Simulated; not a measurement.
**Wannier-function calculation of GaP**

System: GaP (2 atoms in the cell).
Method: DFT, PBE, plane waves, PAW, no spin polarisation.

The structure was built on a prototype by a generator. Some settings of this run were made unusual or wrong on purpose. The geometry comes from this level: r2SCAN. Figures and captions count atoms from 1; the log counts them from 0 in places.

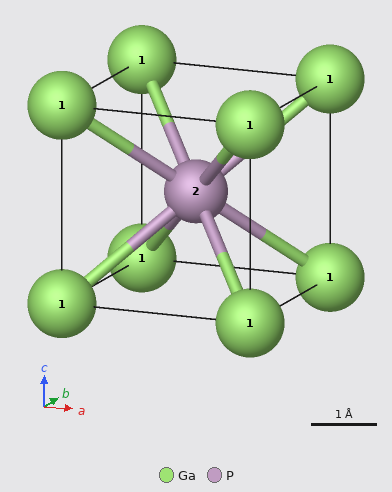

Fig. 1: The structure as given in the input (ball-and-stick view of the cell of the calculation, seen slightly off an axis; atoms are numbered from 1 in the order of the input). An atom can appear more than once, as a periodic image. Near neighbours in the periodic cell (some may lie outside the picture): Ga has 8 P at 2.76 Å; P has 8 Ga at 2.76 Å.

The input
```yaml
crystal:
  lattice:
    - [3.186435077, 0.0, 0.0]
    - [0.0, 3.186435077, 0.0]
    - [0.0, 0.0, 3.186435077]
  atoms:
    - { symbol: Ga, position: [0.0, 0.0, 0.0] }
    - { symbol: P, position: [0.5, 0.5, 0.5] }
kpoints:
  mp_grid: { grid: [6, 6, 6] }
  band_path:
    path:
      - [[0.0, 0.0, 0.0], [6.806139445324e-51, 0.5, 2.518396862887e-36], [0.5, 0.5, 2.518396862887e-36], [0.0, 0.0, 0.0], [0.5, 0.5, 0.5], [6.806139445324e-51, 0.5, 2.518396862887e-36]]
      - [[0.5, 0.5, 0.5], [0.5, 0.5, 2.518396862887e-36]]
    npoints: 10
hamiltonian:
  xc: pbe
scf:
  occupations: { method: fermi_dirac, width: 0.02 }
  n_extra_bands: 6
output:
  forces: false
  stress: false
  eigenvalues: true
  wannier:
    kmesh: [1, 1, 1]
    projections: [{ species: P, l: s, shell: 3 }, { species: P, l: p, shell: 3 }]
    minimise: true
    write_hr: true
    conv_tol: 1.0e-08
    max_iter: 1000
```

File wannier.win
```
! dft wannier90 interface
! projections by site (counted from 0) and shell: 1 3S, 1 3P
! states of the run's bands (counted from 1): combinations of 6-10
! their least projectability: 0.9217
num_bands = 4
num_wann  = 4
num_iter  = 2000
conv_tol = 1e-8
conv_window = 5
guiding_centres = true
write_hr = true

begin unit_cell_cart
Ang
              3.186435077                      0.0                      0.0
                      0.0              3.186435077                      0.0
                      0.0                      0.0              3.186435077
end unit_cell_cart

begin atoms_frac
Ga                       0.0                      0.0                      0.0
P                        0.5                      0.5                      0.5
end atoms_frac

mp_grid = 1 1 1
```

Hardware: 4 threads of Arm Neoverse V1, 24 GiB of memory available, shared host.

Command:
```bash
dft run input.yaml --threads 4 --pin off --max-ram 3686MiB --backend cpu --events-out ev --progress --plain --runs-dir out
```

What the program printed
```
scf.n_extra_bands = 6 over 9 filled bands (N_el = 18.0): the run solves 15 bands
Engine: dft, aarch64-unknown-linux-gnu
Pseudopotentials: kind: paw
Pseudopotential: Ga, paw, valence charge 13, recommended cutoff 420 eV (normal), Ga.paw
Pseudopotential: P, paw, valence charge 5, recommended cutoff 420 eV (normal), P.paw
Functional definition: PBE
  parameter kappa = 0.804
  parameter beta = 0.06672455060314922
  exchange = pbe_x(kappa = kappa, mu = beta*pi^2/3)
  correlation = pbe_c(beta = beta)
Crystal: 2 atoms, lattice volume = 32.353 Å³
Basis set: ecut = 420 eV, 619 PW (Γ)
Bands: 15, of which v1, the nominal top of the filled ones, is band 9 counted from 1 (8 counted from 0)
Symmetry: 48 space group operations
Space group: Pm-3m (ITA 221), of the structure as read, at distance tolerance 3.2e-5 Å
k-points: 20 of 216
Non-local potential: Ga, projectors of the file, l = 0: 2, l = 1: 2, l = 2: 3, l = 3: 1
Non-local potential: P, projectors of the file, l = 0: 2, l = 1: 2, l = 2: 2
PAW form: soft (Blöchl's): semilocal exchange-correlation on the pseudo side does not see the compensation charge
PAW one-centre angular grid: Ga, 590 points (default); XC on 64 Gauss nodes
PAW one-centre angular grid: P, 110 points (default); XC on 64 Gauss nodes
Initial density: superposition of atomic densities (neutral atoms: chi_scale 0, normalization atom), corrected by the library's trained network
Initial wavefunctions: pseudopotential atomic-orbital guess
Functional: x = pbe(κ = 0.804, μ = 0.2195149727645171), c = pbe(β = 0.06672455060314922)
SCF iter   1: F=—  HF=-4538.037600 eV  |F-HF|=—  |Δ(HF+E_count)|=         —  Δρ=2.74e-3  dr2=3.85e-3  ethr=1.77e-3  ⟨swp⟩=6.1  Hψ=1834  notcnv=0
preconditioner: auto → none  [insulator: Δε(μ)=0.052 eV  Ē_g=17.277 eV  σ=0.020 eV  W_gap=0.54  n_scr=6 (ndim 8)  ℏωp=27.7 eV  f_vac=0.000  D(μ)=2.79/eV (n_scr^D=32)  ε∞_Penn≈3.6]
SCF iter   2: F=—  HF=-4538.036681 eV  |F-HF|=—  |Δ(HF+E_count)|=   9.19e-4  Δρ=1.85e-3  dr2=7.00e-4  ethr=2.14e-5  ⟨swp⟩=2.8  Hψ=758  notcnv=0  defer=22
SCF iter   3: F=—  HF=-4538.036372 eV  |F-HF|=—  |Δ(HF+E_count)|=   3.09e-4  Δρ=8.40e-4  dr2=7.01e-5  ethr=3.89e-6  ⟨swp⟩=2.0  Hψ=546  notcnv=0  defer=22
SCF iter   4: F=—  HF=-4538.036430 eV  |F-HF|=—  |Δ(HF+E_count)|=   5.87e-5  Δρ=7.98e-5  dr2=1.42e-6  ethr=3.89e-7  ⟨swp⟩=2.2  Hψ=412  notcnv=0  defer=22
SCF iter   5: F=—  HF=-4538.036431 eV  |F-HF|=—  |Δ(HF+E_count)|=   4.09e-7  Δρ=7.35e-5  dr2=8.01e-7  ethr=7.87e-9  ⟨swp⟩=2.0  Hψ=461  notcnv=0  defer=22
SCF iter   6: F=-4538.036430 eV  HF=-4538.036430 eV  |F-HF|=2.30e-8  |Δ(HF+E_count)|=   2.71e-7  Δρ=1.27e-5  dr2=2.54e-8  ethr=5.56e-10  ⟨swp⟩=5.1  Hψ=1237  notcnv=0
SCF 1 converged in 6 iterations: F = -4538.036430 eV  dr2 = 2.54e-8
  greatest PAW one-centre occupation: 0.995 electrons in one spin orbital (limit 2), on the Ga atom at site 0 (counted from 0), in its partial waves of l = 2
NSCF: frozen V_eff on 62 k-points
NSCF: frozen V_eff on 1 k-points
NSCF: frozen V_eff on 1 k-points
SCF converged after 6 iterations
Free energy (F): -4538.036430 eV
Harris-Foulkes:  -4538.036430 eV  (|F-HF|=2.30e-8)
Internal energy: -4538.031961 eV  (E = F + TS)
E sigma→0 (E₀):  -4538.034196 eV
Entropy (-TS):   -0.004469 eV (-2.235 meV/atom)
Fermi energy:    10.426266 eV
--- Per-component energies (eV) ---
  E_band       = -0.917610
  E_kinetic    = 184.402261
  E_local      = -1918.945245  (includes V_loc(G=0)·N_el)
  E_nonlocal   = 457.336623
  E_hartree    = 905.234090
  E_xc         = -130.602409
  E_vxc        = -118.721244  (∫ρ·V_xc dr)
  E_paw        = -2556.176092  (= ΣΔE_a)
  E_vpaw       = -415.463838  (= ΣTr[D̂ρ^β])
  E_aug_tail   = -0.000105  (compensation charges beyond the density's cutoff)
  E_ewald      = -1479.281085
  E_smearing   = -0.004469  (= −TS)
  E_closure    = -0.000000  (closes the sum)
  Σ components = -4538.036430   (vs F -4538.036430, Δ=0.00e0)
--- Band table (eV; the first three rows and the last of 20) ---
  k-point 0: bands = ["-4.2765", "-4.2765", "-4.1211", "-4.1211", "-4.1211", "-3.3585", "9.6493", "9.7310", "9.7310", "9.7310", "14.8950", "14.8950", "21.4275", "21.4275", "21.4275"]
  k-point 1: bands = ["-4.2723", "-4.2471", "-4.1370", "-4.1370", "-4.1193", "-2.9869", "6.5537", "10.0805", "10.0805", "11.3315", "15.2217", "17.0709", "19.5261", "19.5261", "20.2110"]
  k-point 2: bands = ["-4.2640", "-4.1918", "-4.1685", "-4.1685", "-4.1159", "-1.9293", "3.4416", "11.0122", "11.0122", "12.5807", "16.1268", "16.6579", "16.8729", "16.8729", "21.7951"]
  k-point 19: bands = ["-4.2785", "-4.2785", "-4.2785", "-4.0483", "-4.0483", "2.6376", "7.6196", "7.6196", "7.6196", "9.1386", "9.7542", "9.7542", "9.7542", "29.1691", "29.1691"]
Wannier search: line search 1 of at most 1000: gauge-dependent spread (as the search counts it) 0.7564585 Å², largest recent change 0.0e0 Å² and fall left 2.7e-24 Å² against conv_tol 1.0e-8 Å², 0 stops escaped
```

What the run reported

- outcome: converged
- space group (tolerance 0.01 Å): Pm-3m (221)
- electrons treated: 18
- free energy: −4538.0364 eV
- total spread of the Wannier functions: 2.531 Å²
- Fermi energy: 10.426 eV
- band gap: none (metallic)
- wall time: 0.79 s (CPU time 1.8 s)
- peak memory: 0.29 GiB

Some settings of this run were drawn to be unusual or wrong. It converged; results that depend on the unusual settings are not reference values.
